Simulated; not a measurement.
Geometry relaxation, with input and output: C16H7N2 (part 5 of 5)

Continued. System: C16H7N2 (slab, 25 atoms in the cell). Method: DFT LDA, scalar-relativistic, plane waves, PAW, PAW set soft_1, spin-polarised; cutoff 420 eV, 3×3×1 k-mesh, Gaussian smearing of 0.05 eV, collinear spins. The input holds or restrains some coordinates. It belongs to a series of runs on one base structure; here: end point A relaxed.

## Trajectory as extended XYZ, continued
```
25
Lattice="5.0487 0.0000 0.0000 2.5244 4.3723 0.0000 0.0000 0.0000 17.7764" Properties=species:S:1:pos:R:3:forces:R:3 step=36 energy=-4743.77105
H     1.2622    0.7287    1.0000   -0.0084  -0.0042  -0.2841
H     3.7866    0.7287    1.0000    0.0083  -0.0038  -0.2833
H     2.5244    2.9149    1.0000    0.0007   0.0105  -0.2843
H     5.0487    2.9149    1.0000    0.0001   0.0005  -0.3235
C     1.2622    0.7287    2.1000    0.0095   0.0049   1.6340
C     3.7866    0.7287    2.1000   -0.0096   0.0064   1.6274
C     2.5244    2.9149    2.1000    0.0012  -0.0107   1.6289
C     5.0487    2.9149    2.1000   -0.0012   0.0006   1.6295
C     0.0000    1.4574    2.6153   -0.0004   0.1190  -1.4076
C     2.5244    1.4574    2.6153    0.0040   0.0093  -1.0926
C     1.2622    3.6436    2.6153   -0.0911  -0.0482  -1.4224
C     3.7866    3.6436    2.6153    0.1019  -0.0511  -1.3985
C     0.0000    1.4551    4.1681    0.0028  -0.0052  -0.0047
C     2.5249    1.4584    4.1524   -0.0001  -0.0026  -0.0046
C     1.2656    3.6464    4.1668    0.0062   0.0010   0.0010
C     3.7843    3.6460    4.1689    0.0010   0.0015  -0.0009
C     0.0002    0.0012    4.5230    0.0066  -0.0041  -0.0291
C     2.5259    0.0068    4.6406   -0.0110   0.0078   0.0128
C     1.2676    2.1847    4.6393   -0.0021  -0.0064  -0.0004
C     3.7817    2.1840    4.6417   -0.0024  -0.0032   0.0050
H     2.5347    0.0122    5.7500   -0.0055  -0.0012   0.0020
H     1.2709    2.1858    5.7490    0.0016  -0.0067   0.0158
H     3.7799    2.1755    5.7513   -0.0023   0.0020  -0.0058
N    -0.0504    0.2386    7.2590   -0.1598   0.0819  -0.0848
N     0.7646   -0.2387    7.8168    0.1500  -0.0981   0.0701
25
Lattice="5.0487 0.0000 0.0000 2.5244 4.3723 0.0000 0.0000 0.0000 17.7764" Properties=species:S:1:pos:R:3:forces:R:3 step=38 energy=-4743.77441
H     1.2622    0.7287    1.0000   -0.0090  -0.0047  -0.2839
H     3.7866    0.7287    1.0000    0.0082  -0.0042  -0.2830
H     2.5244    2.9149    1.0000    0.0001   0.0106  -0.2842
H     5.0487    2.9149    1.0000   -0.0005   0.0005  -0.3239
C     1.2622    0.7287    2.1000    0.0103   0.0054   1.6332
C     3.7866    0.7287    2.1000   -0.0107   0.0066   1.6276
C     2.5244    2.9149    2.1000    0.0009  -0.0117   1.6295
C     5.0487    2.9149    2.1000   -0.0012   0.0006   1.6271
C     0.0000    1.4574    2.6153   -0.0029   0.1218  -1.4114
C     2.5244    1.4574    2.6153   -0.0012   0.0065  -1.0921
C     1.2622    3.6436    2.6153   -0.1019  -0.0540  -1.4221
C     3.7866    3.6436    2.6153    0.1003  -0.0567  -1.4041
C    -0.0005    1.4549    4.1679    0.0034  -0.0047  -0.0073
C     2.5243    1.4580    4.1524    0.0001  -0.0037  -0.0048
C     1.2647    3.6460    4.1670    0.0072   0.0017   0.0023
C     3.7838    3.6457    4.1688    0.0012   0.0047  -0.0005
C    -0.0005    0.0008    4.5213   -0.0029  -0.0001  -0.0118
C     2.5249    0.0066    4.6413   -0.0077   0.0078   0.0109
C     1.2671    2.1841    4.6397   -0.0012  -0.0023  -0.0001
C     3.7811    2.1836    4.6416    0.0016  -0.0107  -0.0002
H     2.5328    0.0122    5.7506   -0.0007  -0.0023  -0.0034
H     1.2705    2.1842    5.7497   -0.0002  -0.0034   0.0073
H     3.7793    2.1749    5.7510    0.0018  -0.0010  -0.0007
N    -0.1287    0.0791    7.2098    0.0835  -0.0434   0.0505
N     0.7366   -0.3521    7.7340   -0.0788   0.0369  -0.0550
25
Lattice="5.0487 0.0000 0.0000 2.5244 4.3723 0.0000 0.0000 0.0000 17.7764" Properties=species:S:1:pos:R:3:forces:R:3 step=40 energy=-4743.77476
H     1.2622    0.7287    1.0000   -0.0087  -0.0054  -0.2841
H     3.7866    0.7287    1.0000    0.0084  -0.0047  -0.2830
H     2.5244    2.9149    1.0000    0.0002   0.0102  -0.2841
H     5.0487    2.9149    1.0000   -0.0004   0.0002  -0.3242
C     1.2622    0.7287    2.1000    0.0105   0.0053   1.6309
C     3.7866    0.7287    2.1000   -0.0108   0.0063   1.6271
C     2.5244    2.9149    2.1000    0.0008  -0.0119   1.6306
C     5.0487    2.9149    2.1000   -0.0010   0.0004   1.6261
C     0.0000    1.4574    2.6153    0.0014   0.1180  -1.4184
C     2.5244    1.4574    2.6153   -0.0011   0.0000  -1.0935
C     1.2622    3.6436    2.6153   -0.1029  -0.0594  -1.4210
C     3.7866    3.6436    2.6153    0.1040  -0.0612  -1.4057
C    -0.0001    1.4541    4.1674   -0.0014   0.0004  -0.0040
C     2.5245    1.4573    4.1523    0.0009   0.0001   0.0001
C     1.2649    3.6454    4.1671    0.0020   0.0007   0.0015
C     3.7841    3.6450    4.1688   -0.0004   0.0018   0.0022
C    -0.0004    0.0002    4.5206    0.0015  -0.0023  -0.0005
C     2.5250    0.0062    4.6415   -0.0005   0.0013  -0.0003
C     1.2672    2.1833    4.6399    0.0010   0.0004   0.0002
C     3.7815    2.1825    4.6413   -0.0016  -0.0014   0.0024
H     2.5331    0.0113    5.7508    0.0004   0.0004  -0.0009
H     1.2702    2.1824    5.7501   -0.0010  -0.0006   0.0003
H     3.7807    2.1730    5.7506    0.0006  -0.0003  -0.0007
N    -0.1035    0.0410    7.2070    0.0073  -0.0028   0.0080
N     0.7600   -0.4149    7.7116   -0.0091   0.0042  -0.0087
```

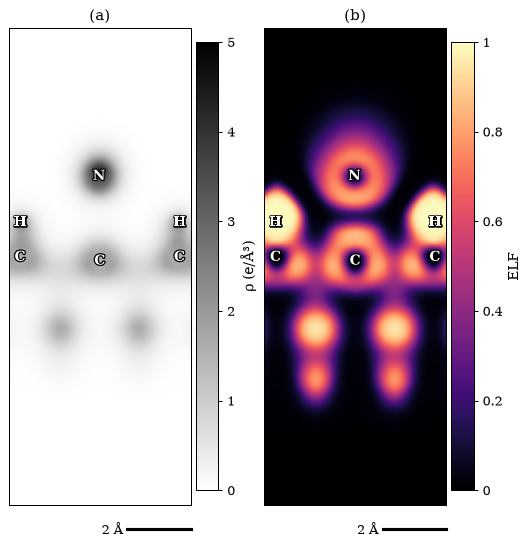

Figure 1. (a) valence charge density (pseudo); (b) ELF on the (100) plane of the calculation cell, a cut from vacuum to vacuum. Atoms in the plane: C, H and N. The density dies away to nearly zero in the vacuum. The fields are those of the smooth PAW valence density.

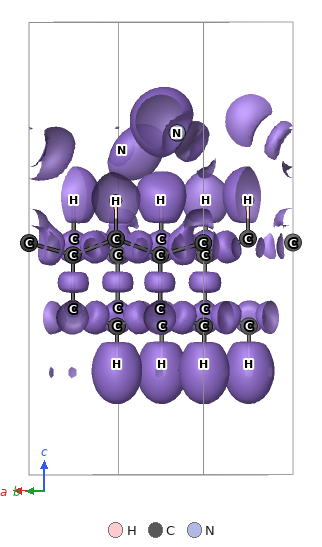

Figure 2. Isosurface of the electron localisation function at 0.75 (purple), seen at an oblique angle. Only the valence region is drawn (cores and ρ < 0.01 e/Å³ removed). Sticks mark near contacts. Profiles from the grid: N–N (1.10 Å): the ELF peaks at about 0.85 between the atoms (inside overlapping PAW spheres, so only a guide); a multiple bond by its length, whose ELF region spreads away from the axis.

## Results in brief

| quantity | value |
| --- | --- |
| outcome | converged under the restraints of the input |
| electrons treated | 81 |
| free energy | −4743.7748 eV |
| Fermi energy | 1.133 eV |
| gap on the k-point mesh | 0.65 eV |
| net moment of the cell | 1.00 μB |
| integrated absolute moment | 1.08 μB |
| final volume | 392.41 Å³ |
| largest force (length of the vector) at the end, held atoms and coordinates included | 1.631 eV/Å |
| wall time | 7.8 min (CPU time 15 min) |
| peak memory | 0.7 GiB |

## Notes

Warnings of the run: the PAW datasets were made with another functional; the exchange-correlation potential is rough where the density is thin.
